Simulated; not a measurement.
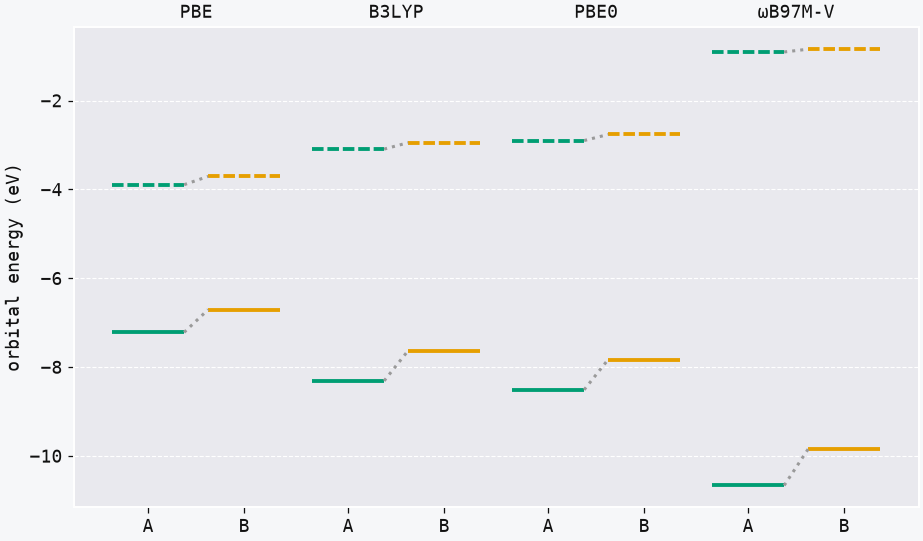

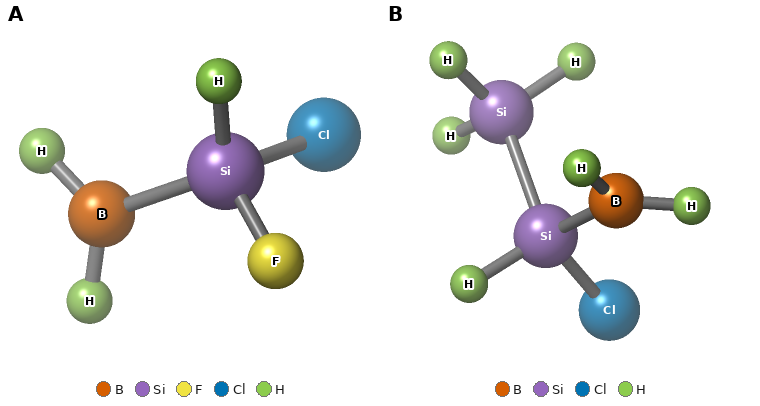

One change: A, BSiH₃ClF (SMILES B[Si@@H](F)Cl), becomes B, BSi₂H₆Cl (SMILES B[Si@@H]([SiH3])Cl). F on Si is replaced by SiH₃. HOMO (solid) and LUMO (dashed) computed in def2-TZVPP at PBE0-D4/def2-TZVP geometries, both minima by their frequencies, gas phase.

> What does the change do to HOMO and LUMO?

PBE: the HOMO rises by 0.51 eV, the LUMO rises by 0.19 eV, and the separation goes from 3.32 to 3.00 eV. B3LYP: the HOMO rises by 0.68 eV, the LUMO rises by 0.14 eV, and the separation goes from 5.22 to 4.68 eV. PBE0: the HOMO rises by 0.68 eV, the LUMO rises by 0.14 eV, and the separation goes from 5.61 to 5.07 eV. ωB97M-V: the HOMO rises by 0.82 eV, the LUMO rises by 0.06 eV, and the separation goes from 9.76 to 9.00 eV.

> Do the functionals agree on the effect?

They agree on the direction for both levels; the HOMO shift lies between 0.51 and 0.82 eV and the LUMO shift between 0.06 and 0.19 eV, while the separations themselves differ by up to 6.4 eV between functionals.
